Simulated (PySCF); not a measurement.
**triplet AlH2Cl at 6 levels**

Aim: a comparison of 6 runs (U-r2SCAN/STO-3G, UMP2/STO-3G, NEVPT2(4,4)/STO-3G, UCISD/STO-3G, ROCCSD(T)/STO-3G, FCI/STO-3G) of triplet AlH2Cl. 

Program for the calculation: PySCF 2.14.0.

9 further runs of the same task are left out: 9 set aside as unsound or not needed.

**1. Starting point**

AlH2Cl: 4 atoms, total charge 0, spin state triplet. SMILES of the parent species: `[H][Al]([H])[Cl]`. The shape comes from GFN2-xTB, which is rough for such elements, and wasn't checked as a minimum. That shape belongs to the parent species and isn't relaxed for this state.

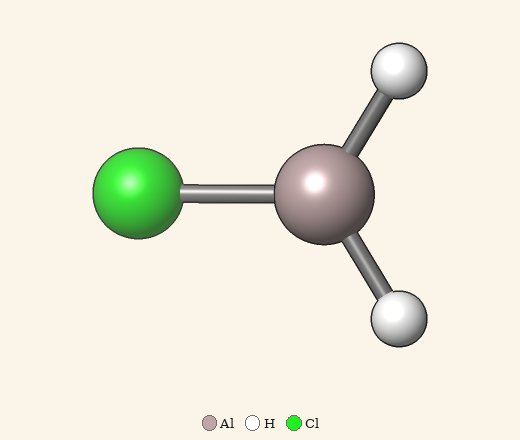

The structure, seen from a chosen angle (aluminium light grey, hydrogen white, chlorine green).

**2. The energy at U-r2SCAN/STO-3G (run 1)**

File run.py:

```python
from pyscf import gto, dft

molecule = gto.M(
    atom='''
Al     0.094071     0.156715    -0.004157
H      2.999033     0.206925     0.025152
H     -1.230382     2.742824    -0.036850
Cl    -1.862722    -3.106483     0.015874
''',
    verbose=3,
    unit='bohr',
    spin=2,
    basis='sto-3g',
    max_memory=1860,
)

myscf = dft.UKS(molecule, xc='r2scan')
myscf.grids.level = 5
myscf.conv_tol = 1e-10
myscf.kernel()
if not myscf.converged:
    myscf = myscf.newton().run(myscf.mo_coeff, myscf.mo_occ)

energy = myscf.e_tot
print(f'total energy: {energy:.8f} hartree')
```

On the command line:

```sh
$ OMP_NUM_THREADS=1 python run.py
```

Standard output:

```text
WARN: HOMO 0.0364760648994182 >= LUMO -0.326615674372588

WARN: HOMO 0.0674949201696759 >= LUMO -0.119069658873436

WARN: HOMO 0.090091041583829 >= LUMO -0.173953266718331

WARN: HOMO 0.0943769626704424 >= LUMO -0.178926491829621

WARN: HOMO 0.0924016965622526 >= LUMO -0.179599166552077

WARN: HOMO 0.0922563527302906 >= LUMO -0.179559501422917

WARN: HOMO 0.0922345155852222 >= LUMO -0.179491214190057

WARN: HOMO 0.0922398313634852 >= LUMO -0.179482275395391

WARN: HOMO 0.0922421418890645 >= LUMO -0.179474059493711

WARN: HOMO 0.0922444981253017 >= LUMO -0.179469032363052

WARN: HOMO 0.0922470524149792 >= LUMO -0.179467888825844

WARN: HOMO 0.0922471155695893 >= LUMO -0.179467892820001

WARN: HOMO 0.0922470812861112 >= LUMO -0.179467906011465

converged SCF energy = -695.646121653099  <S^2> = 2.0026228  2S+1 = 3.001748
total energy: -695.64612165 hartree
```

It took 6.3 s on 1 thread of Arm Neoverse V2, shared host; peak memory 0.21 GiB.

**3. A single-point energy at UMP2/STO-3G (run 2)**

File run.py:

```python
from pyscf import gto, mp

mol = gto.M(
    atom='Al 0.049780 0.082930 -0.002200; H 1.587020 0.109500 0.013310; H -0.651090 1.451440 -0.019500; Cl -0.985710 -1.643880 0.008400',
    spin=2,
    verbose=3,
    basis='sto-3g',
    charge=0,
    max_memory=1860,
)

myscf = mol.UHF()
myscf.conv_tol = 1e-10
myscf.kernel()
if not myscf.converged:
    myscf = myscf.newton().run(myscf.mo_coeff, myscf.mo_occ)

pt = mp.MP2(myscf, frozen=10).run()
energy = pt.e_tot
print('Final energy', energy)
```

On the command line:

```sh
$ OMP_NUM_THREADS=1 python run.py
```

Standard output:

```text
WARN: HOMO 0.201673355165907 >= LUMO -0.327307239182949

WARN: HOMO -0.0485030908244493 >= LUMO -0.0589785409586746

converged SCF energy = -694.518164359025  <S^2> = 2.0362683  2S+1 = 3.0240822
E(UMP2) = -694.546125705059  E_corr = -0.0279613460332447
E(SCS-UMP2) = -694.549802292685  E_corr = -0.031637933659956
Final energy -694.5461257050588
```

It took 0.66 s on 1 thread of Arm Neoverse V2, shared host; peak memory 0.12 GiB.

Run 3 isn't shown in full; the table further down has it.

**4. A single-point energy at UCISD/STO-3G (run 4)**

File job.py:

```python
from pyscf import gto, scf, ci

mol = gto.M(
    atom='''
Al     0.094071     0.156715    -0.004157
H      2.999033     0.206925     0.025152
H     -1.230382     2.742824    -0.036850
Cl    -1.862722    -3.106483     0.015874
''',
    spin=2,
    charge=0,
    verbose=3,
    max_memory=1860,
    unit='bohr',
    basis='sto-3g',
)

hf = scf.UHF(mol)
hf.conv_tol = 1e-10
hf.kernel()
if not hf.converged:
    hf = hf.newton().run(hf.mo_coeff, hf.mo_occ)

cisd = ci.CISD(hf, frozen=10)
cisd.kernel()
e_final = cisd.e_tot
print('E = %.10f Eh' % e_final)
```

On the command line:

```sh
$ OMP_NUM_THREADS=1 python job.py
```

Standard output:

```text
WARN: HOMO 0.201673357433565 >= LUMO -0.32730727174929

WARN: HOMO -0.0485031512506152 >= LUMO -0.0589786027806519

converged SCF energy = -694.518164358052  <S^2> = 2.0362682  2S+1 = 3.0240822
E(UCISD) = -694.568687137242  E_corr = -0.05052277919028758
E = -694.5686871372 Eh
```

Run time: 0.68 s. Hardware: 1 thread of Arm Neoverse V2, shared host; peak memory 0.1 GiB.

Run 5 isn't shown in full; the table further down has it.

**5. The energy at FCI/STO-3G (run 6)**

File job.py:

```python
from pyscf import gto, scf, mcscf

mol = gto.M(
    atom='''
Al       0.049780       0.082930      -0.002200
H        1.587020       0.109500       0.013310
H       -0.651090       1.451440      -0.019500
Cl      -0.985710      -1.643880       0.008400
''',
    max_memory=1860,
    spin=2,
    basis='sto-3g',
    charge=0,
    verbose=4,
)

myscf = scf.ROHF(mol)
myscf.conv_tol = 1e-10
myscf.kernel()
if not myscf.converged:
    myscf = myscf.newton().run(myscf.mo_coeff, myscf.mo_occ)

cas = mcscf.CASCI(myscf, myscf.mo_coeff.shape[-1] - 10, (mol.nelec[0] - 10, mol.nelec[1] - 10))  # full CI above the frozen core
cas.fix_spin_(ss=2.0)
cas.kernel()
etot = cas.e_tot
print('Final energy', etot)
```

On the command line:

```sh
$ OMP_NUM_THREADS=1 python job.py
```

Standard output:

```text
PySCF version 2.14.0

[... 68 lines left out ...]
converged SCF energy = -694.510801215393
[... 1 line left out ...]
******** <class 'pyscf.mcscf.casci.CASCI'> ********
CAS (7e+5e, 10o), ncore = 10, nvir = 0
natorb = False
canonicalization = True
sorting_mo_energy = False
******** <class 'pyscf.fci.addons.SpinPenaltyFCISolver'> ********
max. cycles = 200
conv_tol = 1e-08
davidson only = True
linear dependence = 1e-12
level shift = 0.001
max iter space = 12
nroots = 1
pspace_size = 400
spin = None
Density matrix diagonal elements [1.99822784 1.94921648 1.96576219 1.97106017 1.99821192 1.02229564
 1.00119836 0.06244148 0.0181628  0.0134231 ]
CASCI converged
CASCI E = -694.571217907279  E(CI) = -27.4291927632974  S^2 = 2.0000000
Final energy -694.5712179072794
```

Run time: 1.1 s. Hardware: 1 thread of Arm Neoverse V2, shared host; peak memory 0.12 GiB.

**6. The series**

```
run               level  integration grid  frozen core orbitals  energy (Eh)  dipole moment (D) of the reference   ⟨S²⟩  wall time
  1     U-r2SCAN/STO-3G                 5                     –  -695.646122                                1.92  2.003      6.3 s
  2         UMP2/STO-3G                 –                    10  -694.546126                                4.21  2.036     0.66 s
  3  NEVPT2(4,4)/STO-3G                 –                     –  -694.567790                                4.20      –      0.8 s
  4        UCISD/STO-3G                 –                    10  -694.568687                                4.21  2.036     0.68 s
  5    ROCCSD(T)/STO-3G                 –                    10  -694.570837                                4.20  2.000     0.78 s
  6          FCI/STO-3G                 –                    10  -694.571218                                4.20      –      1.1 s
```

**7. Summary of results**

| quantity | value |
| --- | --- |
| run 6: total energy | -694.57122 Eh |
| run 6: dipole moment (Hartree–Fock density) | 4.20 D |
| run 6: correlation energy (10 core orbitals frozen) | -60.4 mEh |

What this shows: Against full CI in this basis: UMP2 +25.1 mEh; UCISD +2.5 mEh; ROCCSD(T) +0.4 mEh. In runs 1, 2, 3, 4, 5, 6 the basis is minimal, so the values are rough. All runs together took 10 s, the longest 6.3 s.
